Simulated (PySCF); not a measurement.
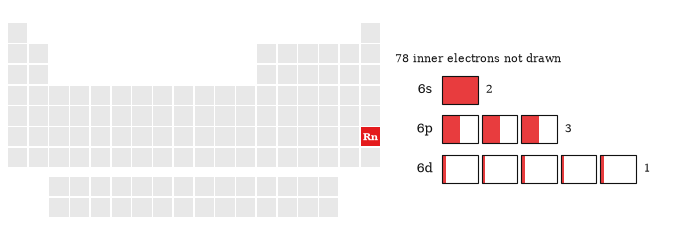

Left, the place of radon in the periodic table; right, the outer shells of the nominal configuration: a box for each of the 2l + 1 orbitals, shaded by the share of the shell that is filled, with the electron count at the right.

**Atomic calculation, with input and output: Rn²⁺**

System: Rn²⁺, configuration 1s2 2s2 2p6 3s2 3p6 3d10 4s2 4p6 4d10 4f14 5s2 5p6 5d10 6s2 6p3 6d1, multiplicity 5.
Method: unrestricted PBE0, aug-cc-pwCVTZ-PP with ECP60, scalar-relativistic core potential (PySCF).

## Output (extracts)
```
damping factor = 0
level_shift factor = 0
DIIS = <class 'pyscf.scf.diis.CDIIS'>
diis_start_cycle = 1
diis_space = 10
diis_damp = 0
SCF conv_tol = 1e-09
SCF conv_tol_grad = None
number electrons alpha = 14  beta = 10
XC functionals = PBE0
    C. Adamo and V. Barone.,  J. Chem. Phys. 110, 6158 (1999)
    M. Ernzerhof and G. E. Scuseria.,  J. Chem. Phys. 110, 5029 (1999)
cycle= 1 E= -287.081810492117  delta_E= -0.00601  |g|= 0.0133  |ddm|= 0.326
cycle= 2 E= -287.081860224921  delta_E= -4.97e-05  |g|= 0.00564  |ddm|= 0.0289
cycle= 3 E= -287.081865936097  delta_E= -5.71e-06  |g|= 0.00126  |ddm|= 0.00904
cycle= 4 E= -287.081866195885  delta_E= -2.6e-07  |g|= 9.62e-05  |ddm|= 0.00153
cycle= 5 E= -287.081866198916  delta_E= -3.03e-09  |g|= 1.32e-05  |ddm|= 0.000223
cycle= 6 E= -287.081866198971  delta_E= -5.5e-11  |g|= 1.32e-06  |ddm|= 2.25e-05
converged SCF energy = -287.081866198971  <S^2> = 6.0013234  2S+1 = 5.0005293
```

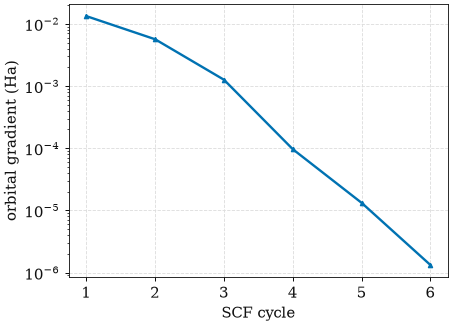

Convergence: orbital gradient against the SCF cycle. The residual falls at every step. It goes from 0.013 to 1.3×10⁻⁶ in 6 steps.

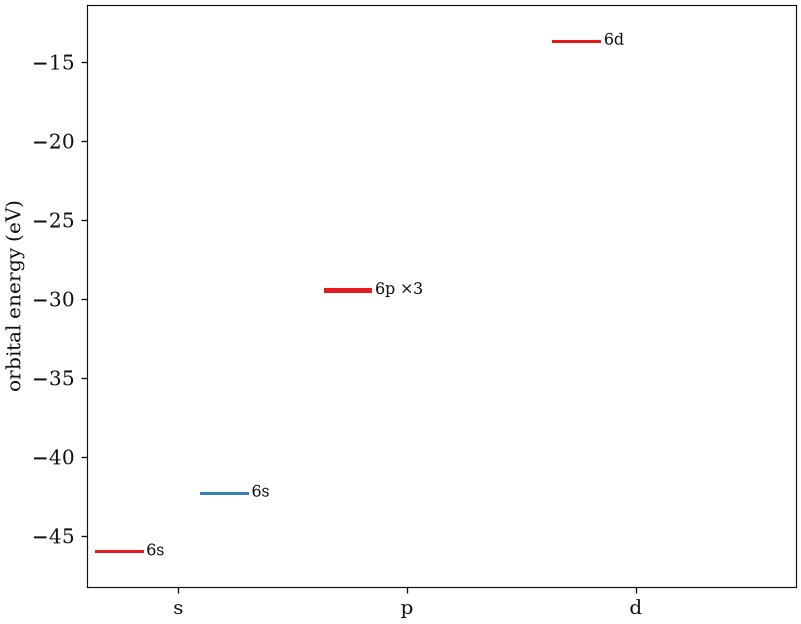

Orbital energies of the mean field, from the top down to −46.0 eV, by angular momentum, α spin at the left of each column and β at the right; ×n counts the orbitals under one label. Empty levels that the record names by l alone aren't drawn. The highest filled orbital is 6d α at −13.7 eV, the lowest empty one p β at −24.2 eV.

## The input
```python
from pyscf import gto, scf, dft, mp, cc
mol = gto.M(atom="Rn 0 0 0", charge=2, spin=4, symmetry="D2h",
            basis="aug-cc-pwCVTZ-PP",
            ecp="aug-cc-pwCVTZ-PP")
mf = dft.UKS(mol, xc="PBE0")
mf.irrep_nelec = {'Ag': (4, 4), 'B1g': (2, 1), 'B2g': (1, 1), 'B3g': (1, 1), 'B1u': (2, 1), 'B2u': (2, 1), 'B3u': (2, 1)}
mf.kernel()
```

The script is an equivalent of what the driver set up; the driver started from orbitals of its own, so the log can be shorter than this script's would be, and it computed the properties (radii, ⟨L²⟩, response) afterwards. It held the occupations shell by shell, which the script's counts by irreducible representation don't always enforce.

## Key numbers

```tsv
quantity	value
outcome	converged
total energy (valence electrons, under a core potential)	−287.081866 hartree
⟨S²⟩	6.001
⟨L²⟩	6.01
SCF iterations	6
hardware	1 CPU thread, shared host
CPU time	4 s (integrals apart)
```

## Remarks

This is not the ground configuration of the species.
